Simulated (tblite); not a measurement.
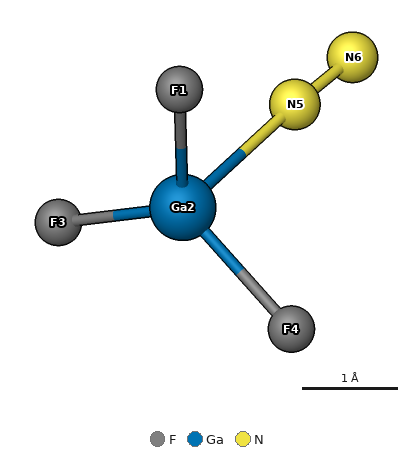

*The starting structure (ball-and-stick view, seen at a tilt; atoms are numbered from 1 in the order of the input). Sticks mark near contacts.*

Bond lengths as drawn: F–Ga 1.72 Å, Ga–N 2.09 Å and N–N 1.09 Å.

# Molecular dynamics of GaN2F3

- system: GaN2F3
- method: GFN2-xTB Langevin dynamics, gas phase (tblite 0.8.0)

The input:
```
{"job": {"kind": "md", "xc": "GFN2-xTB", "basis": "xTB", "temperature": 500.0, "steps": 2000}, "charge": 0, "multiplicity": 1, "parts": [{"atoms": "0-3", "charge": 0, "multiplicity": 1}, {"atoms": "4-5", "charge": 0, "multiplicity": 1}]}
F     -0.375197    -0.621799     1.359144
Ga    -0.048033    -0.055704    -0.231408
F      1.308187    -0.673491    -1.093476
F     -0.842076     1.356503    -0.814339
N     -1.398495    -1.358141    -1.161610
N     -2.075233    -2.000333    -1.718567
```

The first line tells a small driver script what to run in tblite; the rest is the geometry in Å.

Launched with:
```bash
OMP_NUM_THREADS=1 python <driver script> task.json out
```

The program's output:
```
t/fs     T/K      E/eV
    0.0   407.6   -580.88388
   75.0   178.8   -580.58872
  150.0   632.5   -580.81326
  225.0   552.3   -580.35545
  300.0   939.7   -580.51297
  375.0   238.6   -580.45134
  450.0   420.7   -580.54217
  525.0   498.3   -580.45663
  600.0   709.4   -580.68655
  675.0   319.3   -580.58659
  750.0   609.3   -580.58609
  825.0   578.9   -580.56368
  900.0   418.8   -580.67788
  975.0   510.0   -580.67983
```

Trajectory as extended XYZ (Å, eV, eV/Å), 14 frames, from step=0 to step=1950:
```
6
Properties=species:S:1:pos:R:3:forces:R:3 step=0 time_fs=0.0 energy=-580.88388 temperature=407.6
F     0.1966   -0.0630    1.9692    0.0000   0.0000  -0.0010
Ga    0.5238    0.5031    0.3786   -0.0010   0.0020   0.0020
F     1.8800   -0.1147   -0.4834    0.0010   0.0000  -0.0010
F    -0.2703    1.9153   -0.2043    0.0010  -0.0010   0.0000
N    -0.8267   -0.7993   -0.5516    0.0040   0.0030   0.0020
N    -1.5034   -1.4415   -1.1085   -0.0040  -0.0040  -0.0020
6
Properties=species:S:1:pos:R:3:forces:R:3 step=150 time_fs=75.0 energy=-580.58872 temperature=178.8
F     0.2155   -0.0010    2.0340    0.2710  -0.1810  -0.3130
Ga    0.6272    0.4648    0.3844   -0.3180  -0.1960   0.3050
F     1.7807   -0.0809   -0.8061   -0.0190   0.1230   0.1820
F    -0.3335    1.9139    0.3189    0.0980  -0.0080  -0.2910
N    -0.6490   -1.2222   -0.6056   -0.3280   0.5770  -0.0380
N    -1.5399   -0.9164   -1.1644    0.2960  -0.3160   0.1560
6
Properties=species:S:1:pos:R:3:forces:R:3 step=300 time_fs=150.0 energy=-580.81326 temperature=632.5
F     0.4076   -0.4517    2.0146    0.0350   0.4150  -0.7470
Ga    0.6902    0.4824    0.5054    0.0160  -0.5350   0.7010
F     2.0072    0.0029   -0.4878    0.0090  -0.0470  -0.0570
F     0.0758    2.0658    0.3015   -0.1380   0.1000  -0.0210
N    -0.7594   -0.4815   -0.7359   -1.7090  -0.8270  -0.9830
N    -1.6194   -0.9164   -1.2712    1.7870   0.8940   1.1060
6
Properties=species:S:1:pos:R:3:forces:R:3 step=450 time_fs=225.0 energy=-580.35545 temperature=552.3
F     0.5593   -0.8244    1.5065   -0.3170   0.3190  -0.1690
Ga    0.6078    0.5890    0.4619   -0.1970  -0.2740   0.4480
F     1.9920    0.4457   -0.4804    0.5620  -0.1730  -0.5880
F     0.2387    2.2665    0.4656   -0.3710   0.0830   0.1200
N    -1.5340    0.0150   -0.8501    0.7320  -0.6250  -0.0570
N    -1.0565   -0.9069   -1.2167   -0.4090   0.6710   0.2450
6
Properties=species:S:1:pos:R:3:forces:R:3 step=600 time_fs=300.0 energy=-580.51297 temperature=939.7
F     0.5979   -0.8665    0.9261   -0.1530   0.1730   0.2530
Ga    0.6279    0.7597    0.2146   -0.6880  -0.2790   0.9720
F     2.0755    0.6177   -0.5443    1.3310   0.0800  -0.9640
F     0.1689    2.3866    0.5114   -0.2010  -0.0150   0.0890
N    -1.1819    0.0631   -0.4606   -0.4530  -0.6970  -1.3880
N    -1.4796   -0.6031   -1.2842    0.1640   0.7370   1.0370
6
Properties=species:S:1:pos:R:3:forces:R:3 step=750 time_fs=375.0 energy=-580.45134 temperature=238.6
F     0.3325   -0.3539    1.1279    0.1410  -0.1460  -0.0350
Ga    0.8366    0.8579   -0.0090   -3.2730   0.0390   1.6910
F     2.1853    0.9153   -0.8257    2.6310  -0.0130  -1.7110
F    -0.0526    2.3130    0.3077    0.0480   0.0580  -0.0730
N    -1.3226    0.1732   -0.9925    0.6810   0.1400   0.1690
N    -2.0080   -0.6416   -0.7611   -0.2270  -0.0780  -0.0410
6
Properties=species:S:1:pos:R:3:forces:R:3 step=900 time_fs=450.0 energy=-580.54217 temperature=420.7
F     0.4926   -0.2867    1.1796    0.4490  -0.2780   0.6190
Ga    0.8453    0.8702   -0.0577   -0.4090   0.2660   0.4130
F     2.3147    1.1764   -0.8255    0.3820  -0.1160  -0.3260
F    -0.0735    2.3137    0.2056   -0.0770   0.0310  -0.1060
N    -0.8398   -0.1902   -0.6691   -4.9110  -0.1270   0.3220
N    -1.9421   -0.2700   -0.4550    4.5670   0.2250  -0.9230
6
Properties=species:S:1:pos:R:3:forces:R:3 step=1050 time_fs=525.0 energy=-580.45663 temperature=498.3
F     1.4867   -0.3709    1.0944   -0.7320   0.2870  -0.0260
Ga    0.8990    0.9464    0.0076   -0.4880  -0.3230   0.5310
F     2.4232    0.9456   -0.7363    0.4400   0.4190  -0.7180
F    -0.3666    2.2343    0.1091    0.4950  -0.4550   0.0090
N    -0.9152   -0.0747   -1.0363    1.6130   0.3890  -0.0570
N    -1.9371   -0.2747   -0.7439   -1.3290  -0.3170   0.2610
6
Properties=species:S:1:pos:R:3:forces:R:3 step=1200 time_fs=600.0 energy=-580.68655 temperature=709.4
F     1.1930   -0.5892    0.9764    0.0290   0.0040   0.2380
Ga    0.9547    0.8720    0.1003   -1.1460  -0.3080   0.2550
F     2.1790    1.3652   -0.8919    0.9090   0.3200  -0.6770
F    -0.3216    2.0813    0.1233    0.1920   0.0570   0.2920
N    -0.7318   -0.1805   -0.8520   -1.8780   0.2010  -0.2880
N    -1.8228   -0.1162   -0.9969    1.8930  -0.2740   0.1810
6
Properties=species:S:1:pos:R:3:forces:R:3 step=1350 time_fs=675.0 energy=-580.58659 temperature=319.3
F     0.8734   -0.5786    0.9888    0.1890  -0.7090   0.2890
Ga    1.0073    0.7462   -0.0359   -0.8280  -0.2200   0.2610
F     2.0555    1.5402   -1.0097    1.1530   0.3510  -0.9640
F    -0.1122    1.9149    0.4297   -0.6250   0.6650   0.3840
N    -0.6953    0.0402   -1.2133   -0.9550  -0.4860   0.5120
N    -1.6921   -0.3251   -0.9311    1.0650   0.3990  -0.4820
6
Properties=species:S:1:pos:R:3:forces:R:3 step=1500 time_fs=750.0 energy=-580.58609 temperature=609.3
F     0.9188   -0.7256    0.5271    0.3940  -0.6240   0.6620
Ga    1.0131    0.8978    0.0081   -0.2300  -0.2530   0.2080
F     2.2522    0.9816   -1.0948    0.6870   0.3710  -0.5900
F    -0.0462    1.9228    0.8374   -0.1270   0.5550   0.3000
N    -0.5623    0.1993   -1.0440    1.2980   1.2610  -0.6380
N    -1.4012   -0.4503   -0.8703   -2.0230  -1.3100   0.0580
6
Properties=species:S:1:pos:R:3:forces:R:3 step=1650 time_fs=825.0 energy=-580.56368 temperature=578.9
F     1.1694   -0.6520    0.6885   -0.2180  -0.8630   0.3640
Ga    1.1100    0.8648   -0.0393   -0.7090  -0.1520   0.5020
F     2.5263    0.9970   -0.8469    1.1350   0.3160  -1.0800
F     0.5978    2.1264    0.9480   -0.4260   0.4890   0.1110
N    -0.6439    0.0435   -1.0431    0.0030   0.0050   0.1460
N    -1.4637   -0.6755   -1.0389    0.2150   0.2050  -0.0420
6
Properties=species:S:1:pos:R:3:forces:R:3 step=1800 time_fs=900.0 energy=-580.67788 temperature=418.8
F     0.9886   -0.6829    1.0944    0.3670   0.3570  -0.1820
Ga    1.3907    0.7552    0.1118   -1.6330   0.0210   1.2740
F     2.5930    0.9619   -0.9776    1.1110   0.0000  -0.9680
F     0.6085    2.2846    0.5095    0.2430  -0.2360   0.0880
N    -0.5212    0.2596   -0.7152   -0.6410  -0.9570  -0.1140
N    -1.2896   -0.5215   -0.7121    0.5520   0.8150  -0.0980
6
Properties=species:S:1:pos:R:3:forces:R:3 step=1950 time_fs=975.0 energy=-580.67983 temperature=510.0
F     1.1852   -0.4041    1.2505    0.2270   0.7490  -0.7560
Ga    1.4419    0.9473    0.0080    0.6230  -0.7310   0.2530
F     2.6777    0.8892   -1.2798   -0.5440  -0.0240   0.5440
F     0.7024    2.4241    0.4538   -0.0250   0.2830   0.0950
N    -0.3165    0.3856   -0.9052   -0.0780  -0.3490   0.0600
N    -1.0517   -0.3851   -0.6739   -0.2030   0.0720  -0.1960
```

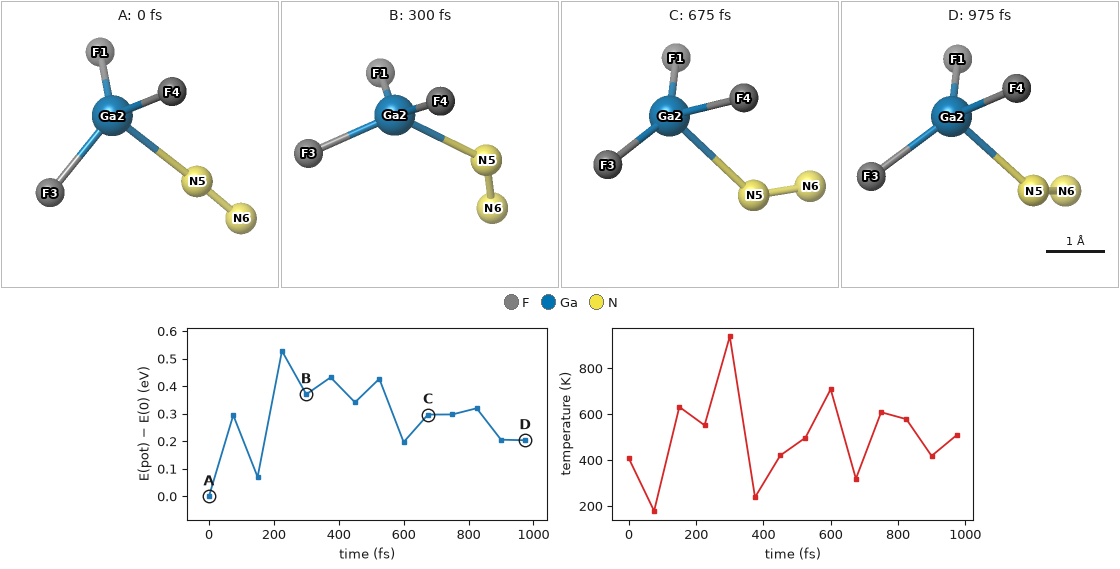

*Frames of the molecular dynamics (ball-and-stick, seen at a tilt) above the curves, on which the letters mark them.*

The trajectory kept here has 14 frames over 975 fs. The temperature starts at 408 K, ranges from 179 to 940 K and averages 521 K over the second half. The potential energy ends 0.204 eV above its first value. After an unweighted best fit of the last frame on the first, the root-mean-square displacement is 0.35 Å, and N6 has moved furthest (0.58 Å).

Key numbers:

```json
{"quantity": "outcome", "value": "finished"}
{"quantity": "mean temperature over the second half", "value": "521 K"}
{"quantity": "trajectory", "value": "14 frames kept, 975 fs"}
{"quantity": "hardware", "value": "1 CPU thread, shared host"}
{"quantity": "wall time", "value": "12 s"}
{"quantity": "peak memory", "value": "0.18 GiB"}
```

Hardware: one thread of Arm Neoverse N1. The machine was shared with other jobs.
